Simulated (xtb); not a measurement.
C₂H₈BSi: geometry relaxation (part 1 of 2)

- system: C₂H₈BSi, multiplicity 2
- method: GFN2-xTB (xtb 6.7.1)

The geometry comes from this level: GFN2-xTB.

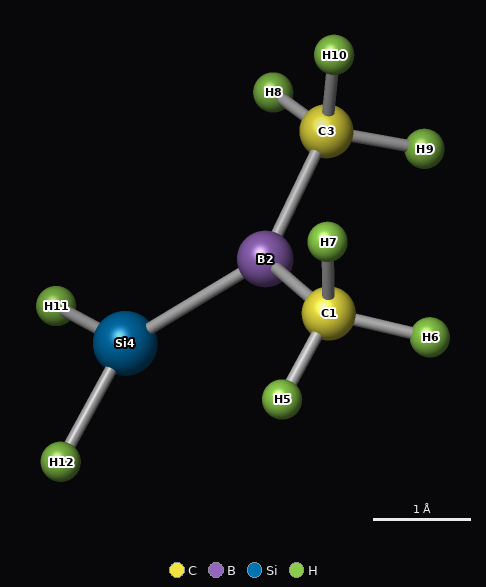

The starting structure (ball-and-stick view, seen at a tilt; atoms are numbered from 1 in the order of the input).

The input (geom.xyz)
```
12
start
C     -0.39789000     1.47987000    -0.34385000
B     -0.01682000    -0.03901000    -0.02687000
C      1.18792000    -0.28986000     0.99149000
Si    -0.96704000    -1.47134000    -0.80726000
H     -1.21190000     1.59300000    -1.05849000
H     -0.69331000     2.00869000     0.56345000
H      0.45605000     2.03105000    -0.73992000
H      1.47749000    -1.33573000     1.08806000
H      0.92991000     0.06030000     1.99216000
H      2.08096000     0.26757000     0.70662000
H     -0.74396000    -2.91291000    -0.62562000
H     -2.10139000    -1.39164000    -1.73979000
```

Launch command:
```bash
xtb -o -c 0 -u 1 -- geom.xyz > geom.out 2> xtb.err
```

What the program printed
```
* xtb version 6.7.1
   ID    Z sym.   atoms
    1    6 C      1, 3
    2    5 B      2
    3   14 Si     4
    4    1 H      5-12

           -------------------------------------------------
          |                Calculation Setup                |
           -------------------------------------------------

          program call               : xtb -o -c 0 -u 1 -- geom.xyz
          coordinate file            : geom.xyz
          omp threads                :                     1

           -------------------------------------------------
          |                 G F N 2 - x T B                 |
           -------------------------------------------------

      * Hamiltonian:
        H0-scaling (s, p, d)           1.850000    2.230000    2.230000
        zeta-weighting                 0.500000
      * Dispersion:
        s8                             2.700000
        a1                             0.520000
        a2                             5.000000
        s9                             5.000000
      * Repulsion:
        kExp                           1.500000    1.000000
        rExp                           1.000000
      * Coulomb:
        alpha                          2.000000
        third order                    shell-resolved
        anisotropic                    true
        a3                             3.000000
        a5                             4.000000
        cn-shift                       1.200000
        cn-exp                         4.000000
        max-rad                        5.000000

          ...................................................
          :                      SETUP                      :
          :.................................................:
          :  # basis functions                  30          :
          :  # atomic orbitals                  29          :
          :  # shells                           17          :
          :  # electrons                        23          :
          :  max. iterations                   250          :
          :  Hamiltonian                  GFN2-xTB          :
          :  restarted?                      false          :
          :  GBSA solvation                  false          :
          :  PC potential                    false          :
          :  electronic temp.          300.0000000     K    :
          :  accuracy                    1.0000000          :
          :  -> integral cutoff          0.2500000E+02      :
          :  -> integral neglect         0.1000000E-07      :
          :  -> SCF convergence          0.1000000E-05 Eh   :
          :  -> wf. convergence          0.1000000E-03 e    :
          :  Broyden damping             0.4000000          :
          :  net charge                          0          :
          :  unpaired electrons                  1          :
          ...................................................

 iter      E             dE          RMSdq      gap      omega  full diag
   1    -11.1680087 -0.111680E+02  0.618E+00    3.06       0.0  T
   2    -11.1854285 -0.174197E-01  0.735E+00    2.70       1.0  T
   3    -11.4084857 -0.223057E+00  0.420E+00    2.23       1.0  T
   4    -11.3539417  0.545440E-01  0.236E+00    2.26       1.0  T
   5    -11.4127939 -0.588522E-01  0.312E-01    2.29       1.0  T
   6    -11.4128393 -0.453928E-04  0.117E-01    2.28       1.0  T
   7    -11.4128333  0.593870E-05  0.500E-02    2.28       1.0  T
   8    -11.4128500 -0.166676E-04  0.211E-02    2.28       1.4  T
   9    -11.4128505 -0.478834E-06  0.130E-02    2.28       2.2  T
  10    -11.4128508 -0.351994E-06  0.205E-03    2.28      14.1  T
  11    -11.4128508 -0.438584E-08  0.762E-04    2.28      37.9  T
  12    -11.4128508 -0.210699E-08  0.585E-04    2.28      49.3  T

   *** convergence criteria satisfied after 12 iterations ***

         #    Occupation            Energy/Eh            Energy/eV
      -------------------------------------------------------------
         1        2.0000           -0.6805916             -18.5198
       ...           ...                  ...                  ...
         6        2.0000           -0.4475159             -12.1775
         7        2.0000           -0.4430725             -12.0566
         8        2.0000           -0.4376823             -11.9099
         9        2.0000           -0.4159519             -11.3186
        10        2.0000           -0.3918217             -10.6620
        11        2.0000           -0.3705586             -10.0834
        12        1.0000           -0.2796430              -7.6095 (HOMO)
        13                         -0.1957543              -5.3267 (LUMO)
        14                         -0.1588093              -4.3214
        15                         -0.1280829              -3.4853
        16                         -0.1191600              -3.2425
        17                         -0.0814041              -2.2151
       ...                                ...                  ...
        29                          0.8479393              23.0736
      -------------------------------------------------------------
                  HL-Gap            0.0838888 Eh            2.2827 eV
             Fermi-level           -0.2813998 Eh           -7.6573 eV

 SCC (total)                   0 d,  0 h,  0 min,  0.007 sec
 SCC setup                      ...        0 min,  0.000 sec (  1.291%)
 Dispersion                     ...        0 min,  0.000 sec (  0.865%)
 classical contributions        ...        0 min,  0.000 sec (  0.298%)
 integral evaluation            ...        0 min,  0.001 sec ( 12.784%)
 iterations                     ...        0 min,  0.004 sec ( 53.017%)
 molecular gradient             ...        0 min,  0.002 sec ( 30.074%)
 printout                       ...        0 min,  0.000 sec (  1.497%)

         :::::::::::::::::::::::::::::::::::::::::::::::::::::
         ::                     SUMMARY                     ::
         :::::::::::::::::::::::::::::::::::::::::::::::::::::
         :: total energy             -11.258230074063 Eh    ::
         :: gradient norm              0.000501854992 Eh/a0 ::
         :: HOMO-LUMO gap              2.282729222729 eV    ::
         ::.................................................::
         :: SCC energy               -11.412839084886 Eh    ::
         :: -> isotropic ES            0.028639330267 Eh    ::
         :: -> anisotropic ES          0.004774107913 Eh    ::
         :: -> anisotropic XC          0.004173978817 Eh    ::
         :: -> dispersion             -0.006349329193 Eh    ::
         :: repulsion energy           0.154609010823 Eh    ::
         :: add. restraining           0.000000000000 Eh    ::
         :: total charge               0.000000000000 e     ::
         :::::::::::::::::::::::::::::::::::::::::::::::::::::

      -----------------------------------------------------------
     |                   =====================                   |
     |                        A N C O P T                        |
     |                   =====================                   |
     |               Approximate Normal Coordinate               |
     |                Rational Function Optimizer                |
      -----------------------------------------------------------
      -----------------------------------------------------------
     |                   =====================                   |
     |                        A N C O P T                        |
     |                   =====================                   |
     |               Approximate Normal Coordinate               |
     |                Rational Function Optimizer                |
      -----------------------------------------------------------

          ...................................................
          :                      SETUP                      :
          :.................................................:
          :   optimization level            normal          :
          :   max. optcycles                   200          :
          :   ANC micro-cycles                  20          :
          :   degrees of freedom                30          :
          :.................................................:
          :   RF solver                   davidson          :
          :   write xtbopt.log                true          :
          :   linear?                        false          :
          :   energy convergence         0.5000000E-05 Eh   :
          :   grad. convergence          0.1000000E-02 Eh/α :
          :   maxmium RF displ.          1.0000000          :
          :   Hlow (freq-cutoff)         0.1000000E-01      :
          :   Hmax (freq-cutoff)         5.0000000          :
          :   S6 in model hess.         20.0000000          :
          ...................................................

generating ANC from exact Hessian ...
Using Lindh-Hessian (1995)
 Shifting diagonal of input Hessian by    9.0671903962942051E-003
 Lowest  eigenvalues of input Hessian
    0.000000    0.000000    0.000000    0.000000    0.000000    0.000000
    0.010000    0.011999    0.013035    0.013480    0.014838    0.015979
    0.022191    0.030946    0.032955    0.052386    0.052941    0.053278
 Highest eigenvalues
    1.004671    1.047101    1.057882    1.061263    1.100035    1.104411

........................................................................
.............................. CYCLE    1 ..............................
........................................................................

 iter      E             dE          RMSdq      gap      omega  full diag
   1    -11.4128508 -0.114129E+02  0.150E-04    2.28       0.0  T
   2    -11.4128508  0.104899E-09  0.143E-04    2.28     202.5  T
   3    -11.4128508 -0.257607E-09  0.610E-05    2.28     473.4  T
     SCC iter.                  ...        0 min,  0.001 sec
     gradient                   ...        0 min,  0.002 sec
 * total energy  :   -11.2582301 Eh     change       -0.4231790E-08 Eh
   gradient norm :     0.0005013 Eh/α   predicted     0.0000000E+00 (-100.00%)
   displ. norm   :     0.0127080 α      lambda       -0.1437824E-05
   maximum displ.:     0.0080952 α      in ANC's #3, #5, #7, ...

   *** GEOMETRY OPTIMIZATION CONVERGED AFTER 1 ITERATIONS ***

------------------------------------------------------------------------
 total energy gain   :        -0.0000000 Eh       -0.0000 kcal/mol
 total RMSD          :         0.0000001 a0        0.0000 Å
 total power (kW/mol):        -0.0000111 (step)   -0.0017 (real)
------------------------------------------------------------------------

 ANCopt (total)                0 d,  0 h,  0 min,  0.007 sec
 optimizer setup                ...        0 min,  0.000 sec (  1.276%)
 model hessian                  ...        0 min,  0.001 sec ( 17.040%)
 ANC generation                 ...        0 min,  0.000 sec (  3.799%)
 coordinate transformation      ...        0 min,  0.000 sec (  0.241%)
 single point calculation       ...        0 min,  0.005 sec ( 69.487%)
 optimization log               ...        0 min,  0.000 sec (  1.232%)
 hessian update                 ...        0 min,  0.000 sec (  0.021%)
 rational function              ...        0 min,  0.000 sec (  2.106%)

================
 final structure:
================
12
 xtb: 6.7.1
C           -0.39789000000000        1.47987000000000       -0.34385000000000
B           -0.01682000000000       -0.03901000000000       -0.02687000000000
C            1.18792000000000       -0.28986000000000        0.99149000000000
Si          -0.96704000000000       -1.47134000000000       -0.80726000000000
H           -1.21190000000000        1.59300000000000       -1.05849000000000
H           -0.69331000000000        2.00869000000000        0.56345000000000
H            0.45605000000000        2.03105000000000       -0.73992000000000
H            1.47749000000000       -1.33573000000000        1.08806000000000
H            0.92991000000000        0.06030000000000        1.99216000000000
H            2.08096000000000        0.26757000000000        0.70662000000000
H           -0.74396000000000       -2.91291000000000       -0.62562000000000
H           -2.10139000000000       -1.39164000000000       -1.73979000000000

 Bond Distances (Angstroems)
 ---------------------------
C1-B2=1.5977         C1-H5=1.0891         C1-H6=1.0909         C1-H7=1.0908         B2-C1=1.5977         B2-C3=1.5973
B2-Si4=1.8877        C3-B2=1.5973         C3-H8=1.0895         C3-H9=1.0911         C3-H10=1.0906        Si4-B2=1.8877
Si4-H11=1.4700       Si4-H12=1.4706       H5-C1=1.0891         H6-C1=1.0909         H7-C1=1.0908         H8-C3=1.0895
H9-C3=1.0911         H10-C3=1.0906        H11-Si4=1.4700       H12-Si4=1.4706
 C  H  Rav=1.0903 sigma=0.0008  Rmin=1.0891  Rmax=1.0911     6
 C  B  Rav=1.5975 sigma=0.0002  Rmin=1.5973  Rmax=1.5977     2
 Si H  Rav=1.4703 sigma=0.0003  Rmin=1.4700  Rmax=1.4706     2
 Si B  Rav=1.8877 sigma=0.0000  Rmin=1.8877  Rmax=1.8877     1

 selected bond angles (degree)
```

The xtb run behind this (12 atoms in its input) took 0.05 s of wall time on one thread of Intel Xeon Platinum 8259CL (Skylake/Cascade Lake). The host was shared with other jobs.
